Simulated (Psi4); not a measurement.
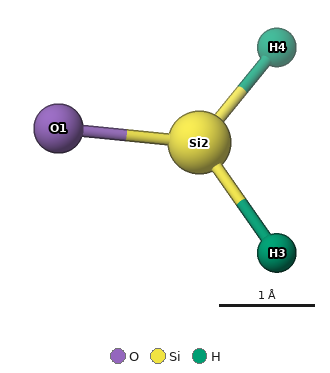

Figure 1. The structure (ball-and-stick view, seen at a tilt; atoms are numbered from 1 in the order of the input). Bond lengths as drawn: H–Si 1.49 Å and O–Si 1.52 Å.

# SiH2O: single-point calculation

System: SiH2O.
Method: r2SCAN/cc-pVTZ, RKS (Psi4 1.11).

The geometry comes from this level: PBE0-D4/def2-TZVP.

## The input (h2osi.in)
```
memory 1.6 GB

molecule system {
  O     -0.283200     0.413500     1.469500
  Si    -0.006700     0.009800     0.034900
  H      0.439900    -1.346000    -0.376200
  H     -0.150000     0.922700    -1.128300
  symmetry c1
}

set {
  basis cc-pVTZ
  scf_type df
  basis_guess true
}

e = energy('r2scan')
```

Hardware: 1 thread of Intel Xeon (Sapphire Rapids), 16 GiB of memory available, shared host.

Command:
```bash
psi4 -i h2osi.in -o h2osi.out -n 1
```

## The program's output
```
Psi4 1.11 release

  //>>>>>>>>>>>>>>>>>>>>>>>>>>>>>>>>>>>//
  //      Guess SCF, pcseg-0 Basis     //
  //<<<<<<<<<<<<<<<<<<<<<<<<<<<<<<<<<<<//

   => Loading Basis Set <=

    Name: PCSEG-0
    Role: ORBITAL
    Keyword: BASIS

         ---------------------------------------------------------
                           SCF Castup computation
         ---------------------------------------------------------
                                   SCF
                              RKS Reference
                        1 Threads,   1525 MiB Core
         ---------------------------------------------------------

  ==> Geometry <==

    Molecular point group: c1
    Full point group: C1

    Geometry (in Angstrom), charge = 0, multiplicity = 1:

       Center              X                  Y                   Z               Mass
    ------------   -----------------  -----------------  -----------------  -----------------
         O           -0.186977383068     0.272995298224     0.970132706852    15.994914619570
         SI           0.089522616932    -0.130704701776    -0.464467293148    27.976926534650
         H            0.536122616932    -1.486504701776    -0.875567293148     1.007825032230
         H           -0.053777383068     0.782195298224    -1.627667293148     1.007825032230

  Running in c1 symmetry.

  Rotational constants: A =      5.51980  B =      0.62280  C =      0.55966 [cm^-1]
  Rotational constants: A = 165479.36409  B =  18671.12836  C =  16778.05151 [MHz]
  Nuclear repulsion =   52.484789994440831

  Charge       = 0
  Multiplicity = 1
  Electrons    = 24
  Nalpha       = 12
  Nbeta        = 12

  ==> Algorithm <==

  SCF Algorithm Type is DF.
  DIIS enabled.
  MOM disabled.
  Fractional occupation disabled.
  Guess Type is SAD.
  Energy threshold   = 1.00e-06
  Density threshold  = 1.00e-06
  Integral threshold = 1.00e-12

  ==> Primary Basis <==

  Basis Set: PCSEG-0
    Blend: PCSEG-0
    Number of shells: 16
    Number of basis functions: 26
    Number of Cartesian functions: 26
    Spherical Harmonics?: true
    Max angular momentum: 1

  ==> DFT Potential <==

   => LibXC <=

    Version 7.1.2

   => Composite Functional: R2SCAN <=

    r2SCAN Meta-GGA XC Functional  (0.1021/acs.jpclett.0c02405)

    Deriv               =              1
    GGA                 =           TRUE
    Meta                =           TRUE

    Exchange Hybrid     =          FALSE
    MP2 Hybrid          =          FALSE

   => Exchange Functionals <=

    1.0000   XC_MGGA_X_R2SCAN

   => Correlation Functionals <=

    1.0000   XC_MGGA_C_R2SCAN

   => LibXC Density Thresholds  <==

    XC_MGGA_C_R2SCAN:  1.00E-15
    XC_MGGA_X_R2SCAN:  1.00E-11

   => Molecular Quadrature <=

    Radial Scheme          =       TREUTLER
    Pruning Scheme         =           NONE
    Nuclear Scheme         =       TREUTLER

    Blocking Scheme        =         OCTREE
    BS radius alpha        =              1
    Pruning alpha          =              1
    Radial Points          =             75
    Spherical Points       =            302
    Total Points           =          86865
    Total Blocks           =            704
    Max Points             =            256
    Max Functions          =             26
    Weights Tolerance      =       1.00E-15

   => Loading Basis Set <=

    Name: (PCSEG-0 AUX)
    Role: JKFIT
    Keyword: DF_BASIS_SCF

  ==> Integral Setup <==

  DFHelper Memory: AOs need 0.002 GiB; user supplied 0.978 GiB.
  SCF_SUBTYPE=INCORE selected. In-core MEM_DF algorithm will be used.
  Using in-core AOs.

  ==> MemDFJK: Density-Fitted J/K Matrices <==

    J tasked:                   Yes
    K tasked:                    No
    wK tasked:                   No
    Memory [MiB]:              1001
    Algorithm:                 Core
    Schwarz Cutoff:           1E-12
    Mask sparsity (%):       0.2959
    Fitting Condition:        1E-10

   => Auxiliary Basis Set <=

  Basis Set: (PCSEG-0 AUX)
    Blend: DEF2-UNIVERSAL-JKFIT
    Number of shells: 75
    Number of basis functions: 241
    Number of Cartesian functions: 288
    Spherical Harmonics?: true
    Max angular momentum: 4

  Cached 100.0% of DFT collocation blocks in 0.139 [GiB].

  Minimum eigenvalue in the overlap matrix is 4.3584647532E-02.
  Reciprocal condition number of the overlap matrix is 1.2701135753E-02.
    Using symmetric orthogonalization.

  ==> Pre-Iterations <==

  SCF Guess: Superposition of Atomic Densities via on-the-fly atomic UHF (no occupation information).

   -------------------------
    Irrep   Nso     Nmo
   -------------------------
     A         26      26
   -------------------------
    Total      26      26
   -------------------------

  ==> Iterations <==

                           Total Energy        Delta E     RMS |[F,P]|

   @DF-RKS iter SAD:  -364.88742455072406   -3.64887e+02   0.00000e+00
   @DF-RKS iter   1:  -364.97163193316698   -8.42074e-02   2.98553e-02 ADIIS/DIIS
   @DF-RKS iter   2:  -361.03790191467027    3.93373e+00   9.67766e-02 ADIIS/DIIS
   @DF-RKS iter   3:  -364.73265035525338   -3.69475e+00   4.04173e-02 ADIIS/DIIS
   @DF-RKS iter   4:  -365.21536327076143   -4.82713e-01   6.13224e-03 ADIIS/DIIS
   @DF-RKS iter   5:  -365.22478339493648   -9.42012e-03   7.05321e-04 ADIIS/DIIS
   @DF-RKS iter   6:  -365.22495157142595   -1.68176e-04   2.63804e-04 ADIIS/DIIS
   @DF-RKS iter   7:  -365.22497252119058   -2.09498e-05   5.59173e-05 DIIS
   @DF-RKS iter   8:  -365.22497364555380   -1.12436e-06   1.21852e-06 DIIS
   @DF-RKS iter   9:  -365.22497364616271   -6.08907e-10   2.30136e-07 DIIS
  Energy and wave function converged.

  ==> Post-Iterations <==

   Electrons on quadrature grid:
      Ntotal   =   24.0000006356 ; deviation = 6.356e-07

    Orbital Energies [Eh]
    ---------------------

    Doubly Occupied:

       1A    -65.857506     2A    -18.953434     3A     -5.204988
       4A     -3.630342     5A     -3.628075     6A     -3.625822
       7A     -0.926587     8A     -0.512143     9A     -0.388361
      10A     -0.324482    11A     -0.313200    12A     -0.257436

    Virtual:

      13A     -0.104481    14A     -0.013662    15A      0.057608
      16A      0.118840    17A      0.219318    18A      0.514869
      19A      0.601347    20A      0.612214    21A      0.761913
      22A      0.775942    23A      1.146869    24A      1.448578
      25A      1.535104    26A      1.632913

    Final Occupation by Irrep:
              A
    DOCC [    12 ]
    NA   [    12 ]
    NB   [    12 ]

  @DF-RKS Final Energy:  -365.22497364616271

   => Energetics <=

    Nuclear Repulsion Energy =             52.4847899944408312
    One-Electron Energy =                -608.9462409326449688
    Two-Electron Energy =                 221.3120407195596897
    DFT Exchange-Correlation Energy =     -30.0755634275182544
    Empirical Dispersion Energy =           0.0000000000000000
    VV10 Nonlocal Energy =                  0.0000000000000000
    Total Energy =                       -365.2249736461627094

Computation Completed

  //>>>>>>>>>>>>>>>>>>>>>>>>>>>>>>>>>>>//
  //               R2SCAN              //
  //<<<<<<<<<<<<<<<<<<<<<<<<<<<<<<<<<<<//

   => Loading Basis Set <=

    Name: CC-PVTZ
    Role: ORBITAL
    Keyword: BASIS

         ---------------------------------------------------------
                                   SCF
                              RKS Reference
                        1 Threads,   1525 MiB Core
         ---------------------------------------------------------

  ==> Geometry <==

    Molecular point group: c1
    Full point group: C1

    Geometry (in Angstrom), charge = 0, multiplicity = 1:

       Center              X                  Y                   Z               Mass
    ------------   -----------------  -----------------  -----------------  -----------------
         O           -0.186977383068     0.272995298224     0.970132706852    15.994914619570
         SI           0.089522616932    -0.130704701776    -0.464467293148    27.976926534650
         H            0.536122616932    -1.486504701776    -0.875567293148     1.007825032230
         H           -0.053777383068     0.782195298224    -1.627667293148     1.007825032230

  Running in c1 symmetry.

  Rotational constants: A =      5.51980  B =      0.62280  C =      0.55966 [cm^-1]
  Rotational constants: A = 165479.36409  B =  18671.12836  C =  16778.05151 [MHz]
  Nuclear repulsion =   52.484789994440831

  Charge       = 0
  Multiplicity = 1
  Electrons    = 24
  Nalpha       = 12
  Nbeta        = 12

  ==> Algorithm <==

  SCF Algorithm Type is DF.
  DIIS enabled.
  MOM disabled.
  Fractional occupation disabled.
  Guess Type is SAD.
  Energy threshold   = 1.00e-06
  Density threshold  = 1.00e-06
  Integral threshold = 1.00e-12

  ==> Primary Basis <==

  Basis Set: CC-PVTZ
    Blend: CC-PVTZ
    Number of shells: 34
    Number of basis functions: 92
    Number of Cartesian functions: 104
    Spherical Harmonics?: true
    Max angular momentum: 3

  ==> DFT Potential <==

   => LibXC <=

    Version 7.1.2

   => Composite Functional: R2SCAN <=

    r2SCAN Meta-GGA XC Functional  (0.1021/acs.jpclett.0c02405)

    Deriv               =              1
    GGA                 =           TRUE
    Meta                =           TRUE

    Exchange Hybrid     =          FALSE
    MP2 Hybrid          =          FALSE

   => Exchange Functionals <=

    1.0000   XC_MGGA_X_R2SCAN

   => Correlation Functionals <=

    1.0000   XC_MGGA_C_R2SCAN

   => LibXC Density Thresholds  <==

    XC_MGGA_C_R2SCAN:  1.00E-15
    XC_MGGA_X_R2SCAN:  1.00E-11

   => Molecular Quadrature <=

    Radial Scheme          =       TREUTLER
    Pruning Scheme         =           NONE
    Nuclear Scheme         =       TREUTLER

    Blocking Scheme        =         OCTREE
    BS radius alpha        =              1
    Pruning alpha          =              1
    Radial Points          =             75
    Spherical Points       =            302
    Total Points           =          87147
    Total Blocks           =            716
    Max Points             =            255
    Max Functions          =             92
    Weights Tolerance      =       1.00E-15

   => Loading Basis Set <=

    Name: (CC-PVTZ AUX)
    Role: JKFIT
    Keyword: DF_BASIS_SCF

  Computing basis projection from PCSEG-0 to CC-PVTZ

  ==> Integral Setup <==

  DFHelper Memory: AOs need 0.019 GiB; user supplied 0.614 GiB.
  SCF_SUBTYPE=INCORE selected. In-core MEM_DF algorithm will be used.
  Using in-core AOs.

  ==> MemDFJK: Density-Fitted J/K Matrices <==

    J tasked:                   Yes
    K tasked:                    No
    wK tasked:                   No
    Memory [MiB]:               628
    Algorithm:                 Core
    Schwarz Cutoff:           1E-12
    Mask sparsity (%):       0.0000
    Fitting Condition:        1E-10

   => Auxiliary Basis Set <=

  Basis Set: (CC-PVTZ AUX)
    Blend: CC-PVTZ-JKFIT
    Number of shells: 82
    Number of basis functions: 260
    Number of Cartesian functions: 311
    Spherical Harmonics?: true
    Max angular momentum: 4

  Cached 100.0% of DFT collocation blocks in 0.504 [GiB].

  Minimum eigenvalue in the overlap matrix is 3.0183213128E-03.
  Reciprocal condition number of the overlap matrix is 6.5273071722E-04.
    Using symmetric orthogonalization.

  ==> Pre-Iterations <==

  SCF Guess: Orbitals guess was supplied from a previous computation.

   -------------------------
    Irrep   Nso     Nmo
   -------------------------
     A         92      92
   -------------------------
    Total      92      92
   -------------------------

  ==> Iterations <==

                           Total Energy        Delta E     RMS |[F,P]|

   @DF-RKS iter   0:  -365.76000240652104   -3.65760e+02   8.98388e-03
   @DF-RKS iter   1:  -365.86724115563709   -1.07239e-01   1.69956e-03 ADIIS/DIIS
   @DF-RKS iter   2:  -365.86849308034613   -1.25192e-03   1.57705e-03 ADIIS/DIIS
   @DF-RKS iter   3:  -365.87083018973703   -2.33711e-03   1.32472e-03 ADIIS/DIIS
   @DF-RKS iter   4:  -365.87698093590336   -6.15075e-03   8.25267e-05 DIIS
   @DF-RKS iter   5:  -365.87700225957241   -2.13237e-05   1.38336e-05 DIIS
   @DF-RKS iter   6:  -365.87700294488729   -6.85315e-07   6.23876e-07 DIIS
  Energy and wave function converged.

  ==> Post-Iterations <==

   Electrons on quadrature grid:
      Ntotal   =   24.0000011174 ; deviation = 1.117e-06

    Orbital Energies [Eh]
    ---------------------

    Doubly Occupied:

       1A    -65.876886     2A    -18.924885     3A     -5.245907
       4A     -3.593197     5A     -3.584794     6A     -3.583206
       7A     -0.894045     8A     -0.494308     9A     -0.369521
      10A     -0.322936    11A     -0.297534    12A     -0.258055

    Virtual:

      13A     -0.103789    14A     -0.020031    15A      0.029472
      16A      0.118451    17A      0.145632    18A      0.169877
      19A      0.195901    20A      0.256245    21A      0.264226
      22A      0.284096    23A      0.340067    24A      0.355035
      25A      0.400635    26A      0.535387    27A      0.572364
      28A      0.658904    29A      0.701925    30A      0.724691
      31A      0.733420    32A      0.762412    33A      0.833832
      34A      0.950833    35A      0.955999    36A      0.957324
      37A      0.965329    38A      1.045757    39A      1.075583
      40A      1.162750    41A      1.166969    42A      1.167917
      43A      1.221541    44A      1.259812    45A      1.264925
      46A      1.447299    47A      1.466871    48A      1.538099
      49A      1.603903    50A      1.704767    51A      1.736971
      52A      2.072279    53A      2.192831    54A      2.255764
      55A      2.272821    56A      2.336103    57A      2.492654
      58A      2.729740    59A      2.910943    60A      3.233560
      61A      3.317403    62A      3.332627    63A      3.409685
      64A      3.414108    65A      3.526067    66A      3.583895
      67A      3.598615    68A      3.717885    69A      3.828184
      70A      3.857804    71A      3.940022    72A      3.983961
      73A      4.015876    74A      4.041929    75A      4.218860
      76A      4.525422    77A      4.715307    78A      4.726742
      79A      4.917173    80A      5.268149    81A      5.276635
      82A      5.336306    83A      5.353986    84A      5.437004
      85A      5.497881    86A      5.509374    87A      6.408763
      88A      6.438680    89A      6.752311    90A      6.893215
      91A      6.936121    92A      8.897458

    Final Occupation by Irrep:
              A
    DOCC [    12 ]
    NA   [    12 ]
    NB   [    12 ]

  @DF-RKS Final Energy:  -365.87700294488729

   => Energetics <=

    Nuclear Repulsion Energy =             52.4847899944408312
    One-Electron Energy =                -610.5092080186313979
    Two-Electron Energy =                 222.3327603653891913
    DFT Exchange-Correlation Energy =     -30.1853452860858873
    Empirical Dispersion Energy =           0.0000000000000000
    VV10 Nonlocal Energy =                  0.0000000000000000
    Total Energy =                       -365.8770029448872947

Computation Completed

Properties will be evaluated at   0.000000,   0.000000,   0.000000 [a0]

Properties computed using the SCF density matrix

 Multipole Moments:

 ------------------------------------------------------------------------------------
     Multipole            Electronic (a.u.)      Nuclear  (a.u.)        Total (a.u.)
 ------------------------------------------------------------------------------------

 L = 1.  Multiply by 2.5417464519 to convert [e a0] to [Debye]
 Dipole X            :         -0.2071609            0.4532372            0.2460763
 Dipole Y            :          0.3025187           -0.6618064           -0.3592877
 Dipole Z            :          1.0756212           -2.3521705           -1.2765494
 Magnitude           :                                                    1.3487844

 ------------------------------------------------------------------------------------

	total time  =          6 seconds =       0.10 minutes

    Psi4 run time: 0:00:06.36
```

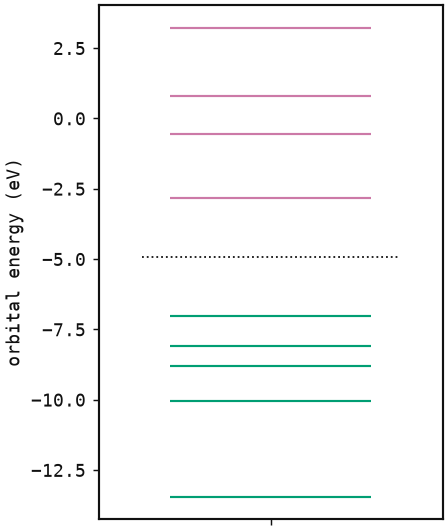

Figure 2. Orbital energies near the frontier; the dotted line parts filled from empty levels, and levels within 0.02 eV of each other stand side by side. Highest filled −7.02 eV, lowest empty −2.82 eV, 4.20 eV apart.

## Key numbers

- outcome: converged
- total energy: −365.877003 hartree
- basis functions: 92
- HOMO: −7.02 eV
- LUMO: −2.82 eV
- dipole moment: 3.43 D
- wall time: 7.8 s
- peak memory: 0.75 GiB
